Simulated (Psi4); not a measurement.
# SiCl3 (charge +1): single-point calculation

System: SiCl3, charge +1.
Method: r2SCAN/cc-pVTZ, RKS (Psi4 1.11).

The geometry comes from this level: PBE0-D4/def2-TZVP.

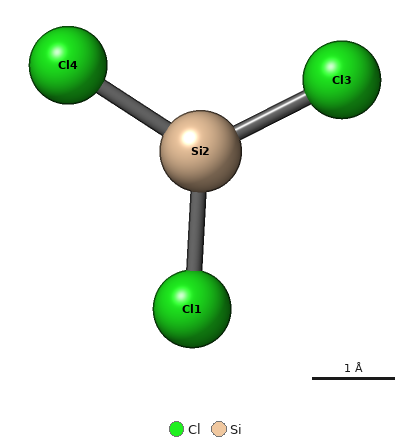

Figure 1. The input geometry (ball-and-stick view, seen at a tilt; atoms are numbered from 1 in the order of the input).

**Key numbers**

| quantity | value |
| --- | --- |
| outcome | converged |
| total energy | −1669.868254 hartree |
| basis functions | 136 |
| HOMO | −14.42 eV |
| LUMO | −8.90 eV |
| hardware | 1 thread of AMD EPYC (Zen 3), 24 GiB of memory available, shared host |
| wall time | 60 s |
| peak memory | 1.2 GiB |

**Input file (job.inp)**
```
memory 1.6 GB

molecule geom {
  1 1
  Cl    -2.94041385    -1.17597657     1.87252962
  Si     0.00000000    -0.00018897    -0.00018897
  Cl     3.34859469    -1.26536061     0.84943189
  Cl    -0.40818084     2.44152615    -2.72177254
  units au
  symmetry c1
}

set {
  basis cc-pVTZ
  puream true
  scf_type pk
  dft_radial_points 99
  dft_spherical_points 590
}

E, wfn = energy('r2scan', return_wfn=True)
```

Run as:
```bash
psi4 job.inp job.out -n 1
```

**The program's output**
```
Psi4 1.11 release

   => Loading Basis Set <=

    Name: CC-PVTZ
    Role: ORBITAL
    Keyword: BASIS

         ---------------------------------------------------------
                                   SCF
                              RKS Reference
                        1 Threads,   1525 MiB Core
         ---------------------------------------------------------

  ==> Geometry <==

    Molecular point group: c1
    Full point group: C1

    Geometry (in Bohr), charge = 1, multiplicity = 1:

       Center              X                  Y                   Z               Mass
    ------------   -----------------  -----------------  -----------------  -----------------
         CL          -2.940413850000    -1.175986513029     1.872519676971    34.968852682000
         SI           0.000000000000    -0.000198913029    -0.000198913029    27.976926534650
         CL           3.348594690000    -1.265370553029     0.849421946971    34.968852682000
         CL          -0.408180840000     2.441516206971    -2.721782483029    34.968852682000

  Running in c1 symmetry.

  Rotational constants: A =      0.08479  B =      0.08479  C =      0.04239 [cm^-1]
  Rotational constants: A =   2542.00612  B =   2541.86941  C =   1270.96889 [MHz]
  Nuclear repulsion =  330.127151137488966

  Charge       = 1
  Multiplicity = 1
  Electrons    = 64
  Nalpha       = 32
  Nbeta        = 32

  ==> Algorithm <==

  SCF Algorithm Type is PK.
  DIIS enabled.
  MOM disabled.
  Fractional occupation disabled.
  Guess Type is SAD.
  Energy threshold   = 1.00e-06
  Density threshold  = 1.00e-06
  Integral threshold = 1.00e-12

  ==> Primary Basis <==

  Basis Set: CC-PVTZ
    Blend: CC-PVTZ
    Number of shells: 48
    Number of basis functions: 136
    Number of Cartesian functions: 156
    Spherical Harmonics?: true
    Max angular momentum: 3

  ==> DFT Potential <==

   => LibXC <=

    Version 7.1.2

   => Composite Functional: R2SCAN <=

    r2SCAN Meta-GGA XC Functional  (0.1021/acs.jpclett.0c02405)

    Deriv               =              1
    GGA                 =           TRUE
    Meta                =           TRUE

    Exchange Hybrid     =          FALSE
    MP2 Hybrid          =          FALSE

   => Exchange Functionals <=

    1.0000   XC_MGGA_X_R2SCAN

   => Correlation Functionals <=

    1.0000   XC_MGGA_C_R2SCAN

   => LibXC Density Thresholds  <==

    XC_MGGA_C_R2SCAN:  1.00E-15
    XC_MGGA_X_R2SCAN:  1.00E-11

   => Molecular Quadrature <=

    Radial Scheme          =       TREUTLER
    Pruning Scheme         =           NONE
    Nuclear Scheme         =       TREUTLER

    Blocking Scheme        =         OCTREE
    BS radius alpha        =              1
    Pruning alpha          =              1
    Radial Points          =             99
    Spherical Points       =            590
    Total Points           =         216838
    Total Blocks           =           1677
    Max Points             =            256
    Max Functions          =            136
    Weights Tolerance      =       1.00E-15

  ==> Integral Setup <==

  Using in-core PK algorithm.
   Calculation information:
      Number of atoms:                   4
      Number of AO shells:              48
      Number of primitives:            240
      Number of atomic orbitals:       156
      Number of basis functions:       136

      Integral cutoff                 1.00e-12
      Number of threads:                 1

  Performing in-core PK
  Using 86797172 doubles for integral storage.
  We computed 661603 shell quartets total.
  Whereas there are 692076 unique shell quartets.

  ==> DiskJK: Disk-Based J/K Matrices <==

    J tasked:                  Yes
    K tasked:                   No
    wK tasked:                  No
    Memory [MiB]:             1029
    Schwarz Cutoff:          1E-12

  Cached 6.3% of DFT collocation blocks in 0.112 [GiB].

  Minimum eigenvalue in the overlap matrix is 3.0435073820E-03.
  Reciprocal condition number of the overlap matrix is 7.0514011191E-04.
    Using symmetric orthogonalization.

  ==> Pre-Iterations <==

  SCF Guess: Superposition of Atomic Densities via on-the-fly atomic UHF (no occupation information).

   -------------------------
    Irrep   Nso     Nmo
   -------------------------
     A        136     136
   -------------------------
    Total     136     136
   -------------------------

  ==> Iterations <==

                        Total Energy        Delta E     RMS |[F,P]|

   @RKS iter SAD: -1670.38722112119490   -1.67039e+03   0.00000e+00
   @RKS iter   1: -1669.83494596733226    5.52275e-01   2.49676e-03 ADIIS/DIIS
   @RKS iter   2: -1669.84992518054969   -1.49792e-02   1.59820e-03 ADIIS/DIIS
   @RKS iter   3: -1669.86797087770151   -1.80457e-02   1.83251e-04 ADIIS/DIIS
   @RKS iter   4: -1669.86820687683576   -2.35999e-04   6.80150e-05 DIIS
   @RKS iter   5: -1669.86824663812354   -3.97613e-05   2.67562e-05 DIIS
   @RKS iter   6: -1669.86825375176318   -7.11364e-06   1.68064e-06 DIIS
   @RKS iter   7: -1669.86825377890955   -2.71464e-08   1.15621e-07 DIIS
  Energy and wave function converged.

  ==> Post-Iterations <==

   Electrons on quadrature grid:
      Ntotal   =   64.0000002154 ; deviation = 2.154e-07

    Orbital Energies [Eh]
    ---------------------

    Doubly Occupied:

       1A   -101.477656     2A   -101.477655     3A   -101.477650
       4A    -66.207999     5A     -9.630542     6A     -9.630541
       7A     -9.630537     8A     -7.373788     9A     -7.373788
      10A     -7.373783    11A     -7.368500    12A     -7.368499
      13A     -7.368494    14A     -7.366730    15A     -7.366729
      16A     -7.366726    17A     -5.565732    18A     -3.912061
      19A     -3.905352    20A     -3.905351    21A     -1.078839
      22A     -1.041230    23A     -1.041227    24A     -0.734536
      25A     -0.644946    26A     -0.644943    27A     -0.597715
      28A     -0.562608    29A     -0.562608    30A     -0.554463
      31A     -0.554461    32A     -0.529920

    Virtual:

      33A     -0.327054    34A     -0.306648    35A     -0.174150
      36A     -0.174141    37A     -0.105505    38A     -0.060033
      39A     -0.060032    40A     -0.031140    41A     -0.031136
      42A      0.000504    43A      0.028569    44A      0.028575
      45A      0.031912    46A      0.133659    47A      0.140380
      48A      0.140380    49A      0.141835    50A      0.158218
      51A      0.158220    52A      0.182488    53A      0.182491
      54A      0.200483    55A      0.215598    56A      0.215603
      57A      0.217586    58A      0.341148    59A      0.342570
      60A      0.346245    61A      0.346259    62A      0.372898
      63A      0.399900    64A      0.422089    65A      0.422103
      66A      0.469607    67A      0.469618    68A      0.705367
      69A      0.705377    70A      0.722502    71A      0.722506
      72A      0.730297    73A      0.730300    74A      0.753532
      75A      0.850664    76A      0.903404    77A      0.903406
      78A      0.983839    79A      0.983851    80A      0.994612
      81A      1.018353    82A      1.018370    83A      1.028337
      84A      1.184068    85A      1.686624    86A      1.691741
      87A      1.691746    88A      1.705216    89A      1.705224
      90A      1.719065    91A      1.740388    92A      1.749595
      93A      1.755225    94A      1.755229    95A      1.789455
      96A      1.789459    97A      1.792214    98A      1.825292
      99A      1.826054   100A      1.831553   101A      1.831558
     102A      1.853802   103A      1.854182   104A      1.854184
     105A      1.862202   106A      1.862574   107A      1.862579
     108A      1.959705   109A      1.959712   110A      1.974893
     111A      1.974900   112A      1.996724   113A      2.019729
     114A      2.019736   115A      2.055180   116A      2.055184
     117A      2.071855   118A      2.071863   119A      2.086149
     120A      2.108631   121A      2.178389   122A      2.375964
     123A      2.400657   124A      2.400669   125A      2.405984
     126A      2.406020   127A      2.468959   128A      2.557636
     129A      2.557649   130A      2.920357   131A      3.269661
     132A      3.269685   133A      4.024392   134A      4.868095
     135A      4.868097   136A      5.025661

    Final Occupation by Irrep:
              A
    DOCC [    32 ]
    NA   [    32 ]
    NB   [    32 ]

  @RKS Final Energy: -1669.86825377890955

   => Energetics <=

    Nuclear Repulsion Energy =            330.1271511374889656
    One-Electron Energy =               -2949.8614425181449405
    Two-Electron Energy =                1055.2238638932735739
    DFT Exchange-Correlation Energy =    -105.3578262915271466
    Empirical Dispersion Energy =           0.0000000000000000
    VV10 Nonlocal Energy =                  0.0000000000000000
    Total Energy =                      -1669.8682537789095477

Computation Completed

Properties will be evaluated at   0.000000,   0.000000,   0.000000 [a0]

Properties computed using the SCF density matrix

 Multipole Moments:

 ------------------------------------------------------------------------------------
     Multipole            Electronic (a.u.)      Nuclear  (a.u.)        Total (a.u.)
 ------------------------------------------------------------------------------------

 L = 1.  Multiply by 2.5417464519 to convert [e a0] to [Debye]
 Dipole X            :          0.0000254            0.0000000            0.0000254
 Dipole Y            :         -0.0000682           -0.0000794           -0.0001476
 Dipole Z            :         -0.0000920           -0.0000794           -0.0001714
 Magnitude           :                                                    0.0002276

 ------------------------------------------------------------------------------------

	total time  =         58 seconds =       0.97 minutes

    Psi4 run time: 0:00:58.62
```

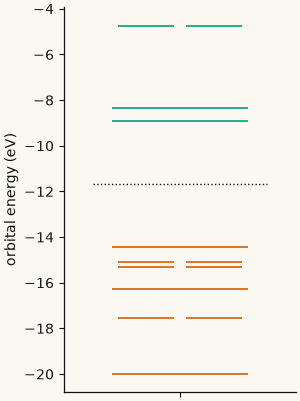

Figure 2. Orbital energies near the frontier; the dotted line parts filled from empty levels, and levels within 0.02 eV of each other stand side by side. Highest filled −14.42 eV, lowest empty −8.90 eV, 5.52 eV apart.
